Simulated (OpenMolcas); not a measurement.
**CCSD(T)/pcseg-0 (RICD fitting) run of CH2NOP (SMILES O=C=NP)**

What is the energy difference between two shapes of CH2NOP at CCSD(T)/pcseg-0 (RICD fitting)? 

The results are computed with OpenMolcas 26.06.

9 further runs of the same task are left out: 1 that didn't finish, 8 set aside as unsound or not needed.

## Step 1: The structure to begin with

The species is CH2NOP (6 atoms), meant as a singlet with charge 0. SMILES: `O=C=NP`. Geometry: relaxed at PBE0-D4/def2-TZVP. This is one conformer, not always the lowest.

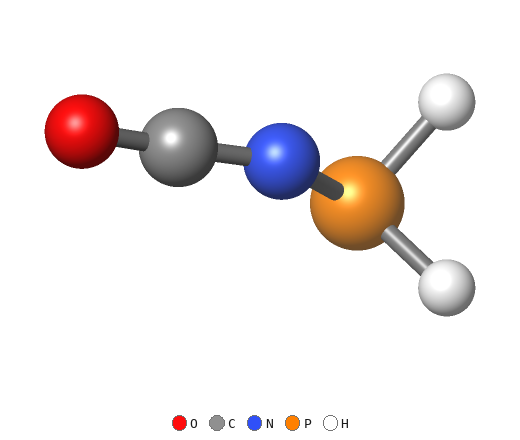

Viewed from a chosen angle; oxygen red, carbon grey, nitrogen blue, phosphorus orange, hydrogen white.

## Step 2: A single-point energy at CCSD(T)/pcseg-0 (RICD fitting)

mol.xyz

```xyz
6

O      1.232700    -2.074000     1.254800
C      0.766600    -1.160300     0.703100
N      0.376900    -0.185900     0.124400
P     -1.036600     0.580400    -0.432400
H     -0.568100     0.890800    -1.738100
H     -0.729500     1.884900     0.042000
```

run.input

```
* CH2NOP CCSD(T)

&GATEWAY
  BasLib
  $CurrDir
  Coord
  mol.xyz
  Basis
  pcseg-0
  Group
  NoSym
  RICD

&SEWARD

&SCF
  PrOrbitals
  0

&CHCC
  Frozen
  8

&CHT3
  Frozen
  8
```

The basis set pcseg-0 is read from a file made from the Basis Set Exchange's data (not shown).

Started as:

```console
$ export MOLCAS_MEM=1860
$ pymolcas run.input > run.log
```

The program printed, shortened:

```text
--- Start Module: gateway ---
[...]
--- Stop Module: gateway /rc=_RC_ALL_IS_WELL_ ---
[...]
      Basis functions           44
[...]
       Convergence after  13 Iterations
[...]
::    Total SCF energy                               -508.0996146557
[...]
      Total spin, S                                     0.0000000000
[...]
      Total electronic charge=   38.000000
      Total            charge=   -0.000000
[...]
      Dipole Moment (debye):
      Origin of the operator (angstrom)=    0.0104   -0.3857    0.2020
                   X= -1.6487E+00               Y=  2.3557E+00               Z= -1.4659E+00           Total=  3.2274E+00
      Quadrupole Moment (debye*angstrom):
[...]
--- Start Module: chcc ---
[...]
--- Stop Module: chcc /rc=_RC_ALL_IS_WELL_ ---
[...]
--- Start Module: cht3 ---
[...]
--- Stop Module: cht3 /rc=_RC_ALL_IS_WELL_ ---
[...]
```

Run time: 3.6 s. Hardware: 1 thread of Arm Neoverse V1, shared host.

## Step 3: The distorted shape, same level

mol.xyz

```xyz
6

O      1.199856    -2.102564     1.270042
C      0.727441    -1.139278     0.758691
N      0.407743    -0.182032     0.048515
P     -1.039384     0.598011    -0.405766
H     -0.656250     0.869520    -1.764938
H     -0.871427     1.836677     0.012681
```

run.input

```
* CH2NOP CCSD(T)
&GATEWAY
BASLIB=$CurrDir
COORD=mol.xyz
BASIS=pcseg-0
GROUP=NoSym
RICD
&SEWARD
&SCF
PRORBITALS=0
&CHCC
FROZEN=8
&CHT3
FROZEN=8
```

The basis set pcseg-0 is read from a file made from the Basis Set Exchange's data (not shown).

Started as:

```console
$ export MOLCAS_MEM=1860
$ pymolcas run.input > run.log
```

The program printed, shortened:

```text
--- Start Module: gateway ---
[...]
--- Stop Module: gateway /rc=_RC_ALL_IS_WELL_ ---
[...]
      Basis functions           44
[...]
       Convergence after  13 Iterations
[...]
::    Total SCF energy                               -508.0868734227
[...]
      Total spin, S                                     0.0000000000
[...]
      Total electronic charge=   38.000000
      Total            charge=   -0.000000
[...]
      Dipole Moment (debye):
      Origin of the operator (angstrom)=   -0.0014   -0.3814    0.2102
                   X= -1.7080E+00               Y=  2.6784E+00               Z= -9.0402E-01           Total=  3.3028E+00
      Quadrupole Moment (debye*angstrom):
[...]
--- Start Module: chcc ---
[...]
--- Stop Module: chcc /rc=_RC_ALL_IS_WELL_ ---
[...]
--- Start Module: cht3 ---
[...]
--- Stop Module: cht3 /rc=_RC_ALL_IS_WELL_ ---
[...]
```

Run time: 3.9 s. Hardware: 1 thread of Arm Neoverse V1, shared host.

## Step 4: Results

Level: CCSD(T)/pcseg-0 (RICD fitting), 8 core orbitals frozen.

```
                                                    quantity          value
                                   first shape: total energy  -508.50993 Eh
             first shape: dipole moment (mean-field density)         3.23 D
            first shape: HOMO energy (Hartree–Fock orbitals)      -10.36 eV
            first shape: LUMO energy (Hartree–Fock orbitals)        3.73 eV
          first shape: HOMO–LUMO gap (Hartree–Fock orbitals)       14.10 eV
    first shape: correlation energy (8 core orbitals frozen)     -410.3 mEh
                                 first shape: (T) correction     -17.06 mEh
                               distorted shape: total energy  -508.50416 Eh
         distorted shape: dipole moment (mean-field density)         3.30 D
        distorted shape: HOMO energy (Hartree–Fock orbitals)      -10.20 eV
        distorted shape: LUMO energy (Hartree–Fock orbitals)        3.65 eV
      distorted shape: HOMO–LUMO gap (Hartree–Fock orbitals)       13.85 eV
distorted shape: correlation energy (8 core orbitals frozen)     -417.3 mEh
                             distorted shape: (T) correction     -18.57 mEh
                      energy change with the atoms displaced       0.157 eV
```

In words: With the atoms displaced the energy rises by 0.16 eV (3.6 kcal/mol). The first shape isn't relaxed at this level, so the change isn't measured from a minimum. The triples (first shape) make up 4.2 % of the correlation energy. The triples (distorted shape) make up 4.4 % of the correlation energy.
